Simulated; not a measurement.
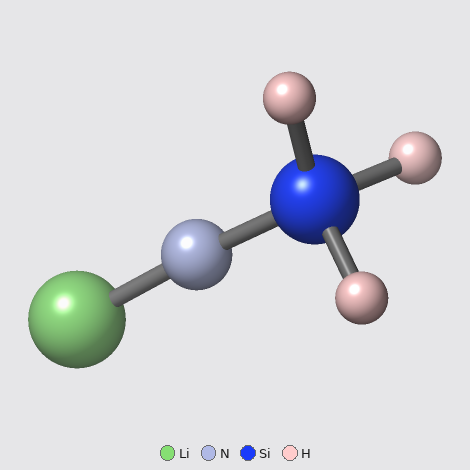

State: neutral, doublet. Computed geometry: PBE0-D4/def2-TZVP optimisation. No frequency run is at hand to confirm it as a minimum. Level of theory: UKS B3LYP-D4/def2-TZVPP.

Computed properties:

The species is H₃LiNSi (`[Li][N][SiH3]`).
- ⟨S²⟩ of the determinant: 0.754

The B3LYP-D4/def2-TZVPP run behind this (6 atoms in its input) needed 8.5 s (wall time) on 2 threads of Arm Neoverse V1. The host was shared with other jobs. The program was a development build.
